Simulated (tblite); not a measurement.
# Geometry relaxation, with input and output: C7H11NSi (part 1 of 2)

System: C7H11NSi, SMILES C=CCc1ccn([SiH3])c1.
Method: GFN2-xTB geometry optimisation, gas phase (tblite 0.8.0).

It belongs to a series of runs on one base structure; here: H on C replaced by allyl.

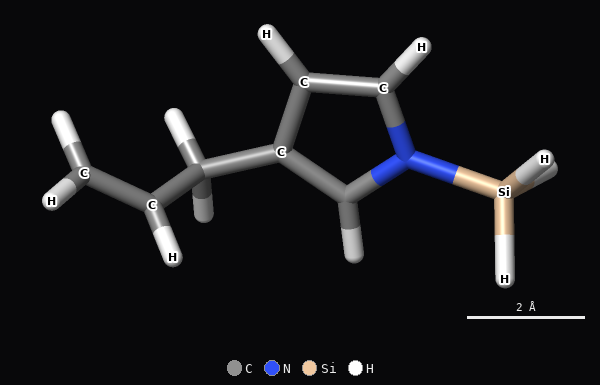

Figure 1. The starting structure (stick view, seen at a tilt). Bond lengths as drawn: C–C 1.36 to 1.50 Å, C–H 1.08 to 1.10 Å, C–N 1.37 Å, H–Si 1.49 to 1.50 Å and N–Si 1.76 Å.

Input file
```
{"job": {"kind": "relax", "xc": "GFN2-xTB", "basis": "xTB"}, "charge": 0, "multiplicity": 1}
C      3.704000     0.470000     0.245100
C      2.546100     0.447700    -0.459800
C      1.667300    -0.763500    -0.567500
C      0.281500    -0.472400    -0.062500
C     -0.143000    -0.537900     1.314000
C     -1.487000    -0.212000     1.345600
N     -1.880200     0.042000     0.061600
Si    -3.508700     0.502100    -0.406000
C     -0.826300    -0.123200    -0.796200
H      4.053500    -0.396800     0.791200
H      4.289600     1.376600     0.290200
H      2.225500     1.337600    -0.972600
H      2.074600    -1.616100    -0.021900
H      1.608100    -1.051700    -1.629700
H      0.469200    -0.775100     2.165400
H     -2.161600    -0.139800     2.203700
H     -4.195600     1.224600     0.701200
H     -4.312300    -0.720200    -0.743600
H     -3.479100     1.384700    -1.601800
H     -0.930900     0.034000    -1.859300
```

The first line tells a small driver script what to run in tblite; the rest is the geometry in Å.

Command:
```bash
OMP_NUM_THREADS=1 python <driver script> task.json out
```

Output
```
step      E/eV     max force
  0    -686.72963    2.277
  1    -686.80400    1.906
  2    -686.85400    0.451
  3    -686.87352    0.301
  4    -686.88075    0.274
  5    -686.88369    0.135
  6    -686.88644    0.144
  7    -686.88944    0.172
  8    -686.89269    0.162
  9    -686.89497    0.102
 10    -686.89622    0.074
 11    -686.89703    0.070
 12    -686.89780    0.092
 13    -686.89858    0.071
 14    -686.89914    0.047
 15    -686.89946    0.037
 16    -686.89967    0.033
 17    -686.89982    0.027
 18    -686.89997    0.034
 19    -686.90011    0.026
 20    -686.90028    0.034
 21    -686.90049    0.041
 22    -686.90074    0.055
 23    -686.90100    0.062
 24    -686.90121    0.046
 25    -686.90137    0.024
 26    -686.90149    0.027
 27    -686.90160    0.037
 28    -686.90171    0.034
 29    -686.90181    0.024
 30    -686.90191    0.026
 31    -686.90201    0.022
 32    -686.90209    0.024
 33    -686.90217    0.020
 34    -686.90224    0.019
 35    -686.90231    0.019
 36    -686.90237    0.014
 37    -686.90241    0.014
 38    -686.90245    0.012
 39    -686.90248    0.010
 40    -686.90250    0.009
```

Trajectory as extended XYZ (Å, eV, eV/Å), 24 of the 41 frames kept, from step=0 to step=40
```
20
Properties=species:S:1:pos:R:3:forces:R:3 step=0 energy=-686.72963
C     3.7040    0.4700    0.2451   -1.6890   0.0670  -0.9440
C     2.5461    0.4477   -0.4598    1.8350  -0.3730   1.2960
C     1.6673   -0.7635   -0.5675   -0.2570   0.0750  -0.3190
C     0.2815   -0.4724   -0.0625   -0.4050  -0.1190   0.5150
C    -0.1430   -0.5379    1.3140   -0.6500   0.2990  -0.5520
C    -1.4870   -0.2120    1.3456    1.2490  -0.2610   0.1260
N    -1.8802    0.0420    0.0616   -1.2010   0.3980  -0.2300
Si   -3.5087    0.5021   -0.4060   -0.6900  -0.0270  -0.2050
C    -0.8263   -0.1232   -0.7962    0.5720  -0.0950   0.5480
H     4.0535   -0.3968    0.7912   -0.0340   0.2130  -0.1470
H     4.2896    1.3766    0.2902    0.0210  -0.2040   0.0610
H     2.2255    1.3376   -0.9726   -0.1410   0.0370  -0.0980
H     2.0746   -1.6161   -0.0219    0.1460   0.1390   0.0900
H     1.6081   -1.0517   -1.6297   -0.0680   0.0820   0.1720
H     0.4692   -0.7751    2.1654    0.0000  -0.0070  -0.1540
H    -2.1616   -0.1398    2.2037    0.3710  -0.0290  -0.7070
H    -4.1956    1.2246    0.7012    0.4050  -0.2660  -0.2560
H    -4.3123   -0.7202   -0.7436    0.3860   0.3840   0.1500
H    -3.4791    1.3847   -1.6018    0.1890  -0.2710   0.3510
H    -0.9309    0.0340   -1.8593   -0.0390  -0.0420   0.3060
20
Properties=species:S:1:pos:R:3:forces:R:3 step=2 energy=-686.85400
C     3.6902    0.4717    0.2392   -0.1150   0.0040   0.0180
C     2.5615    0.4412   -0.4471   -0.0740  -0.0180   0.0100
C     1.6625   -0.7609   -0.5712   -0.0630  -0.0010   0.1260
C     0.2766   -0.4756   -0.0538    0.0540  -0.0640  -0.0280
C    -0.1491   -0.5337    1.3073    0.2040  -0.0150   0.0820
C    -1.4693   -0.2146    1.3453   -0.1780   0.1410  -0.3400
N    -1.9019    0.0497    0.0586    0.0470   0.0410   0.0910
Si   -3.5262    0.5018   -0.4112   -0.3270   0.0050  -0.0990
C    -0.8196   -0.1234   -0.7851   -0.2970   0.1270   0.1790
H     4.0514   -0.3893    0.7859   -0.0220   0.1200  -0.0930
H     4.2882    1.3693    0.2913    0.0030  -0.1210   0.0290
H     2.2241    1.3341   -0.9722    0.0050  -0.2230   0.0860
H     2.0776   -1.6121   -0.0202    0.0530   0.1600   0.0110
H     1.6063   -1.0493   -1.6264   -0.0850   0.0800   0.0200
H     0.4674   -0.7746    2.1589   -0.0570   0.0150  -0.1940
H    -2.1510   -0.1408    2.1857    0.2550  -0.0310  -0.3710
H    -4.1855    1.2180    0.6951    0.2440  -0.1390  -0.0800
H    -4.3030   -0.7113   -0.7400    0.1640   0.1130   0.0600
H    -3.4742    1.3780   -1.5934    0.1530  -0.1350   0.1590
H    -0.9311    0.0325   -1.8499    0.0360  -0.0590   0.3310
20
Properties=species:S:1:pos:R:3:forces:R:3 step=3 energy=-686.87352
C     3.6890    0.4721    0.2407   -0.2750   0.0130  -0.1100
C     2.5592    0.4398   -0.4469    0.0660  -0.0570   0.1260
C     1.6605   -0.7603   -0.5691   -0.0260  -0.0140   0.0210
C     0.2773   -0.4775   -0.0530   -0.1470   0.0160   0.0110
C    -0.1452   -0.5335    1.3084   -0.1880   0.0960  -0.2150
C    -1.4707   -0.2120    1.3384    0.1980   0.0250  -0.1950
N    -1.9045    0.0518    0.0600   -0.0900   0.0870  -0.0490
Si   -3.5361    0.5019   -0.4141    0.0180  -0.0210  -0.0040
C    -0.8247   -0.1207   -0.7797   -0.0430   0.0450   0.1460
H     4.0503   -0.3852    0.7828    0.0250  -0.0250   0.0020
H     4.2877    1.3652    0.2920    0.0480  -0.0140   0.0220
H     2.2241    1.3285   -0.9701   -0.0470  -0.0890   0.0110
H     2.0792   -1.6082   -0.0197    0.0570   0.0970   0.0390
H     1.6043   -1.0472   -1.6254   -0.0790   0.0710   0.0330
H     0.4658   -0.7741    2.1536    0.0780  -0.0390   0.0290
H    -2.1438   -0.1416    2.1749    0.0620  -0.0040  -0.1370
H    -4.1788    1.2140    0.6924    0.1520  -0.0610   0.0300
H    -4.2981   -0.7074   -0.7382    0.0500  -0.0460   0.0130
H    -3.4702    1.3741   -1.5886    0.1400  -0.0530   0.0450
H    -0.9304    0.0311   -1.8414    0.0020  -0.0280   0.1820
20
Properties=species:S:1:pos:R:3:forces:R:3 step=5 energy=-686.88369
C     3.6828    0.4728    0.2407   -0.0270  -0.0180   0.0230
C     2.5559    0.4367   -0.4443   -0.0570   0.0040   0.0300
C     1.6574   -0.7601   -0.5672   -0.0480  -0.0170  -0.0020
C     0.2736   -0.4781   -0.0533   -0.0250   0.0220  -0.0310
C    -0.1459   -0.5311    1.3039   -0.0670   0.0270  -0.0330
C    -1.4679   -0.2087    1.3296    0.0450   0.0300  -0.0070
N    -1.9100    0.0568    0.0583    0.0530   0.0430  -0.0220
Si   -3.5403    0.5009   -0.4158    0.1020  -0.0310   0.0180
C    -0.8290   -0.1173   -0.7731    0.0080   0.0270  -0.0460
H     4.0503   -0.3834    0.7807    0.0060  -0.0440   0.0140
H     4.2887    1.3617    0.2931    0.0040  -0.0010  -0.0010
H     2.2219    1.3220   -0.9686   -0.0800  -0.0020  -0.0280
H     2.0825   -1.6025   -0.0175    0.0270   0.0280   0.0490
H     1.5998   -1.0431   -1.6235   -0.0640   0.0390   0.0060
H     0.4665   -0.7749    2.1498    0.0210  -0.0170  -0.0130
H    -2.1370   -0.1422    2.1629   -0.0600   0.0160   0.0370
H    -4.1688    1.2095    0.6928    0.0790  -0.0030   0.1090
H    -4.2935   -0.7077   -0.7367   -0.0140  -0.1250  -0.0140
H    -3.4619    1.3700   -1.5846    0.1210   0.0100  -0.0450
H    -0.9301    0.0293   -1.8301   -0.0250   0.0120  -0.0430
20
Properties=species:S:1:pos:R:3:forces:R:3 step=7 energy=-686.88944
C     3.6769    0.4718    0.2420    0.1400  -0.0150   0.0980
C     2.5501    0.4357   -0.4404   -0.1100   0.0490  -0.0610
C     1.6524   -0.7612   -0.5659    0.0220   0.0200   0.0160
C     0.2700   -0.4768   -0.0564    0.0600  -0.0190   0.0540
C    -0.1473   -0.5290    1.3007   -0.0130   0.0020   0.0380
C    -1.4675   -0.2036    1.3262    0.0190   0.0110   0.0640
N    -1.9084    0.0628    0.0559    0.0610   0.0160   0.0510
Si   -3.5350    0.4979   -0.4154   -0.1010  -0.0240  -0.0340
C    -0.8303   -0.1133   -0.7742    0.0330   0.0110  -0.0740
H     4.0506   -0.3861    0.7807   -0.0480   0.0200  -0.0260
H     4.2893    1.3597    0.2935   -0.0670  -0.0600  -0.0110
H     2.2143    1.3185   -0.9700   -0.0560  -0.0050   0.0070
H     2.0860   -1.5973   -0.0126   -0.0310  -0.0010   0.0130
H     1.5923   -1.0381   -1.6223   -0.0300  -0.0070  -0.0180
H     0.4677   -0.7764    2.1457   -0.0190   0.0010  -0.0520
H    -2.1375   -0.1413    2.1589   -0.0630   0.0280   0.0420
H    -4.1570    1.2067    0.7016    0.0900  -0.0370   0.0400
H    -4.2919   -0.7175   -0.7370    0.0550  -0.0010   0.0150
H    -3.4478    1.3685   -1.5861    0.0910  -0.0250  -0.0010
H    -0.9321    0.0294   -1.8282   -0.0340   0.0350  -0.1620
20
Properties=species:S:1:pos:R:3:forces:R:3 step=9 energy=-686.89497
C     3.6719    0.4697    0.2455    0.0090   0.0010  -0.0140
C     2.5419    0.4372   -0.4362    0.0220   0.0260  -0.0370
C     1.6483   -0.7614   -0.5636    0.0490   0.0330   0.0020
C     0.2675   -0.4757   -0.0577    0.0620  -0.0200   0.0340
C    -0.1489   -0.5264    1.2987   -0.0090  -0.0020   0.0320
C    -1.4672   -0.1964    1.3264   -0.0070   0.0000   0.0180
N    -1.9038    0.0716    0.0550   -0.0120   0.0020   0.0160
Si   -3.5336    0.4928   -0.4166   -0.0760   0.0060  -0.0240
C    -0.8289   -0.1082   -0.7791   -0.0210   0.0090  -0.0460
H     4.0481   -0.3893    0.7799   -0.0660   0.0090  -0.0180
H     4.2864    1.3546    0.2936   -0.0480  -0.0150   0.0020
H     2.2012    1.3147   -0.9713   -0.0150   0.0230   0.0430
H     2.0881   -1.5912   -0.0060   -0.0650  -0.0370  -0.0300
H     1.5814   -1.0326   -1.6215    0.0250  -0.0430   0.0090
H     0.4684   -0.7783    2.1383    0.0090  -0.0070   0.0100
H    -2.1421   -0.1381    2.1565   -0.0290   0.0380   0.0200
H    -4.1365    1.2006    0.7148    0.0660  -0.0580  -0.0260
H    -4.2863   -0.7296   -0.7362    0.0740   0.0660   0.0240
H    -3.4244    1.3648   -1.5877    0.0340  -0.0550   0.0360
H    -0.9366    0.0320   -1.8359   -0.0030   0.0260  -0.0500
20
Properties=species:S:1:pos:R:3:forces:R:3 step=10 energy=-686.89622
C     3.6710    0.4692    0.2460   -0.0390   0.0050  -0.0450
C     2.5407    0.4382   -0.4359    0.0440   0.0050  -0.0220
C     1.6486   -0.7607   -0.5632    0.0270   0.0110  -0.0070
C     0.2680   -0.4758   -0.0572   -0.0300   0.0170  -0.0200
C    -0.1495   -0.5259    1.2989    0.0080  -0.0050   0.0100
C    -1.4672   -0.1948    1.3272   -0.0290   0.0050  -0.0170
N    -1.9031    0.0737    0.0551   -0.0150  -0.0040  -0.0130
Si   -3.5349    0.4917   -0.4174    0.0050   0.0110  -0.0020
C    -0.8286   -0.1069   -0.7813    0.0050  -0.0080   0.0360
H     4.0460   -0.3899    0.7794   -0.0560  -0.0110  -0.0070
H     4.2846    1.3531    0.2936   -0.0190   0.0190   0.0090
H     2.1977    1.3145   -0.9707   -0.0070   0.0380   0.0410
H     2.0871   -1.5907   -0.0051   -0.0530  -0.0390  -0.0330
H     1.5794   -1.0323   -1.6212    0.0360  -0.0410   0.0170
H     0.4688   -0.7789    2.1369    0.0140  -0.0090   0.0290
H    -2.1440   -0.1365    2.1566   -0.0090   0.0370   0.0040
H    -4.1304    1.1979    0.7174    0.0420  -0.0450  -0.0180
H    -4.2834   -0.7310   -0.7356    0.0490   0.0400   0.0140
H    -3.4182    1.3627   -1.5874    0.0190  -0.0440   0.0230
H    -0.9378    0.0332   -1.8392    0.0070   0.0190   0.0020
20
Properties=species:S:1:pos:R:3:forces:R:3 step=12 energy=-686.89780
C     3.6697    0.4690    0.2448   -0.0280   0.0100  -0.0280
C     2.5407    0.4394   -0.4379   -0.0010  -0.0150  -0.0100
C     1.6498   -0.7595   -0.5633   -0.0440  -0.0210  -0.0120
C     0.2678   -0.4752   -0.0573   -0.0250   0.0210  -0.0190
C    -0.1500   -0.5255    1.2996   -0.0070   0.0040  -0.0100
C    -1.4684   -0.1934    1.3275    0.0040  -0.0030  -0.0210
N    -1.9030    0.0751    0.0547    0.0050  -0.0120  -0.0120
Si   -3.5353    0.4913   -0.4181    0.0900   0.0020   0.0190
C    -0.8285   -0.1062   -0.7823   -0.0090   0.0000   0.0230
H     4.0407   -0.3909    0.7784   -0.0330  -0.0210  -0.0030
H     4.2817    1.3529    0.2942    0.0080   0.0370   0.0160
H     2.1943    1.3167   -0.9678   -0.0030   0.0410   0.0210
H     2.0830   -1.5928   -0.0063   -0.0210  -0.0230  -0.0150
H     1.5801   -1.0347   -1.6201    0.0310  -0.0270   0.0000
H     0.4697   -0.7799    2.1371   -0.0070   0.0000   0.0100
H    -2.1463   -0.1327    2.1570    0.0140   0.0310  -0.0210
H    -4.1228    1.1931    0.7189    0.0010  -0.0060   0.0250
H    -4.2781   -0.7301   -0.7342    0.0000  -0.0220  -0.0060
H    -3.4119    1.3585   -1.5861    0.0080  -0.0040  -0.0250
H    -0.9383    0.0354   -1.8418    0.0170   0.0070   0.0670
20
Properties=species:S:1:pos:R:3:forces:R:3 step=14 energy=-686.89914
C     3.6671    0.4695    0.2426    0.0080   0.0060   0.0140
C     2.5393    0.4399   -0.4406   -0.0460  -0.0020   0.0030
C     1.6479   -0.7597   -0.5640   -0.0260  -0.0220  -0.0140
C     0.2667   -0.4735   -0.0579    0.0090  -0.0060   0.0090
C    -0.1508   -0.5249    1.2996    0.0110   0.0010  -0.0040
C    -1.4691   -0.1918    1.3267    0.0280  -0.0080   0.0090
N    -1.9022    0.0761    0.0539    0.0250  -0.0110   0.0210
Si   -3.5308    0.4908   -0.4179    0.0190  -0.0030   0.0030
C    -0.8290   -0.1049   -0.7823    0.0180  -0.0010   0.0170
H     4.0330   -0.3931    0.7768   -0.0120   0.0020  -0.0170
H     4.2789    1.3544    0.2959   -0.0050   0.0030   0.0150
H     2.1901    1.3211   -0.9634   -0.0010   0.0080   0.0060
H     2.0776   -1.5958   -0.0082   -0.0010   0.0020   0.0040
H     1.5821   -1.0386   -1.6193    0.0050  -0.0150  -0.0290
H     0.4698   -0.7808    2.1373   -0.0300   0.0120  -0.0170
H    -2.1475   -0.1268    2.1554    0.0180   0.0210  -0.0210
H    -4.1141    1.1877    0.7227   -0.0180   0.0130   0.0330
H    -4.2724   -0.7311   -0.7332   -0.0100  -0.0290  -0.0100
H    -3.4038    1.3540   -1.5867   -0.0010   0.0190  -0.0430
H    -0.9380    0.0383   -1.8403    0.0110   0.0100   0.0210
20
Properties=species:S:1:pos:R:3:forces:R:3 step=16 energy=-686.89967
C     3.6653    0.4699    0.2420   -0.0140   0.0010   0.0090
C     2.5367    0.4399   -0.4409   -0.0170   0.0070   0.0110
C     1.6461   -0.7610   -0.5651    0.0210  -0.0050  -0.0140
C     0.2667   -0.4733   -0.0579    0.0180  -0.0210   0.0010
C    -0.1504   -0.5245    1.2992    0.0180  -0.0040   0.0040
C    -1.4680   -0.1913    1.3267    0.0130   0.0010   0.0070
N    -1.9006    0.0762    0.0546    0.0040   0.0040   0.0090
Si   -3.5281    0.4904   -0.4177   -0.0310   0.0060  -0.0090
C    -0.8284   -0.1043   -0.7815    0.0130  -0.0010   0.0050
H     4.0292   -0.3940    0.7752   -0.0010   0.0060  -0.0160
H     4.2774    1.3551    0.2974   -0.0190  -0.0130   0.0110
H     2.1880    1.3231   -0.9613   -0.0080  -0.0080   0.0030
H     2.0754   -1.5967   -0.0085    0.0050   0.0050   0.0040
H     1.5828   -1.0408   -1.6206   -0.0070  -0.0080  -0.0200
H     0.4685   -0.7807    2.1366   -0.0010   0.0030   0.0110
H    -2.1471   -0.1231    2.1537    0.0090   0.0140   0.0070
H    -4.1110    1.1859    0.7261   -0.0080   0.0010   0.0010
H    -4.2704   -0.7332   -0.7333    0.0050   0.0000  -0.0040
H    -3.4000    1.3530   -1.5892   -0.0070   0.0010  -0.0110
H    -0.9373    0.0400   -1.8386    0.0080   0.0110  -0.0090
20
Properties=species:S:1:pos:R:3:forces:R:3 step=17 energy=-686.89982
C     3.6644    0.4701    0.2420   -0.0230  -0.0010   0.0040
C     2.5356    0.4401   -0.4406   -0.0010   0.0040   0.0080
C     1.6460   -0.7615   -0.5659    0.0230  -0.0020  -0.0110
C     0.2673   -0.4738   -0.0578    0.0090  -0.0180  -0.0070
C    -0.1498   -0.5246    1.2991    0.0130  -0.0050   0.0040
C    -1.4672   -0.1913    1.3270    0.0040   0.0070   0.0000
N    -1.9001    0.0762    0.0551   -0.0050   0.0100  -0.0040
Si   -3.5280    0.4905   -0.4179   -0.0230   0.0080  -0.0070
C    -0.8278   -0.1042   -0.7811    0.0040   0.0000  -0.0020
H     4.0283   -0.3941    0.7744    0.0030  -0.0010  -0.0110
H     4.2766    1.3550    0.2982   -0.0190  -0.0080   0.0110
H     2.1874    1.3235   -0.9607   -0.0140  -0.0080   0.0020
H     2.0750   -1.5968   -0.0085    0.0100   0.0030   0.0010
H     1.5829   -1.0418   -1.6216   -0.0070  -0.0040  -0.0100
H     0.4680   -0.7805    2.1368    0.0140  -0.0030   0.0230
H    -2.1466   -0.1217    2.1534    0.0080   0.0110   0.0160
H    -4.1108    1.1857    0.7271   -0.0040  -0.0040  -0.0100
H    -4.2700   -0.7338   -0.7335    0.0090   0.0080  -0.0020
H    -3.3996    1.3529   -1.5903   -0.0090  -0.0070   0.0020
H    -0.9368    0.0408   -1.8381    0.0080   0.0090  -0.0080
20
Properties=species:S:1:pos:R:3:forces:R:3 step=19 energy=-686.90011
C     3.6618    0.4704    0.2425   -0.0170  -0.0040   0.0030
C     2.5333    0.4405   -0.4402    0.0110  -0.0060  -0.0090
C     1.6468   -0.7628   -0.5679   -0.0040  -0.0030   0.0020
C     0.2685   -0.4757   -0.0580   -0.0140  -0.0050  -0.0080
C    -0.1481   -0.5250    1.2993   -0.0050  -0.0060   0.0030
C    -1.4655   -0.1909    1.3274   -0.0040   0.0140  -0.0080
N    -1.8993    0.0768    0.0556   -0.0040   0.0160  -0.0130
Si   -3.5286    0.4911   -0.4184    0.0160   0.0010   0.0030
C    -0.8267   -0.1041   -0.7805   -0.0090  -0.0010  -0.0080
H     4.0266   -0.3945    0.7722    0.0080  -0.0150   0.0000
H     4.2739    1.3547    0.3004   -0.0140   0.0090   0.0130
H     2.1852    1.3241   -0.9594   -0.0240  -0.0010  -0.0020
H     2.0749   -1.5972   -0.0087    0.0220  -0.0010  -0.0080
H     1.5830   -1.0438   -1.6238   -0.0010   0.0040   0.0080
H     0.4679   -0.7803    2.1385    0.0200  -0.0050   0.0160
H    -2.1451   -0.1184    2.1537    0.0160   0.0050   0.0160
H    -4.1107    1.1850    0.7282   -0.0030  -0.0050  -0.0190
H    -4.2685   -0.7344   -0.7340    0.0070   0.0090  -0.0010
H    -3.3994    1.3524   -1.5923   -0.0110  -0.0100   0.0140
H    -0.9353    0.0427   -1.8376    0.0080   0.0030  -0.0010
```

Cost: the GFN2-xTB geometry optimisation behind this (20 atoms in its input) took 0.74 s of wall time on one thread of Intel Xeon at 2.7 GHz, with a peak memory of 0.18 GiB. The host was shared with other jobs, which can slow a run.
